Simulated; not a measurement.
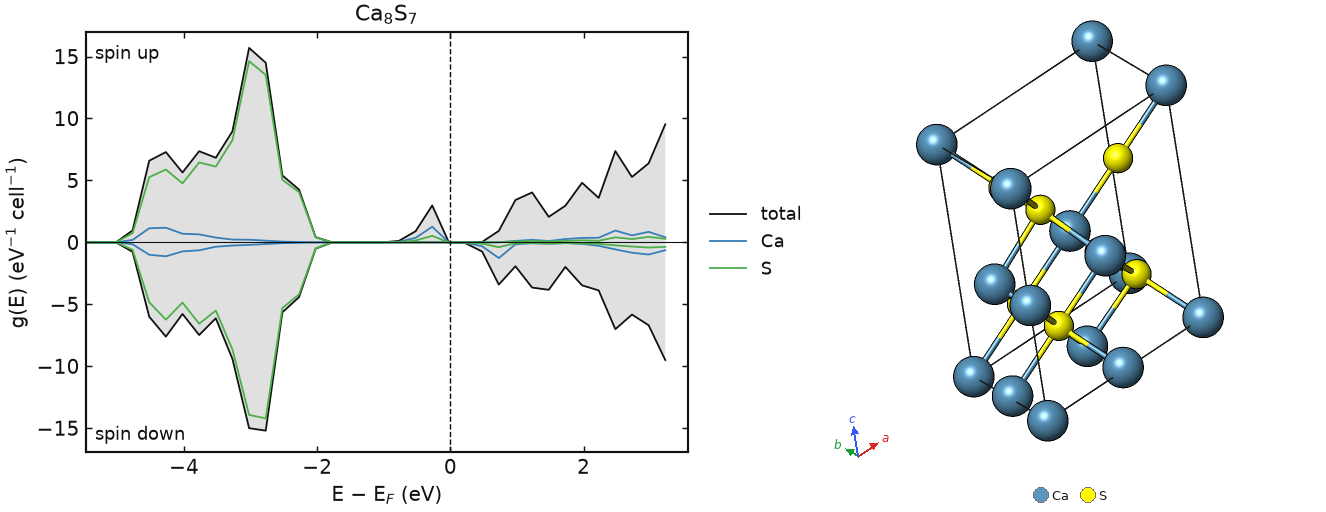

Density of states, beside the structure. Energies are counted from the Fermi level, put mid-gap where there is a gap. The partial curves are projected on Löwdin-orthogonalised atomic shells; they sum to less than the total at higher energies, where shells without a projector contribute. Spin-down states are drawn negative.

System: Ca8S7 (defect cell), 15 atoms in the cell, cell charge +1 e.

Method: DFT with PBEsol, PAW plane waves, spin-polarised, 4×4×4 k mesh, 420 eV cutoff, Fermi-Dirac smearing of 0.1 eV.

> Metal or insulator, going by the density of states?

There is a gap; over the k points computed it is 0.31 eV.

> Is the cell magnetic? Give the net moment.

The two spin channels differ: the cell has a net moment of 1.0 μB, with spin up in the majority.

The cell carries a charge of +1 e on a uniform background.

Timing: the run behind this (15 atoms in its input) took 76 s (wall time) on 2 threads (processor not recorded). The program was a development build.
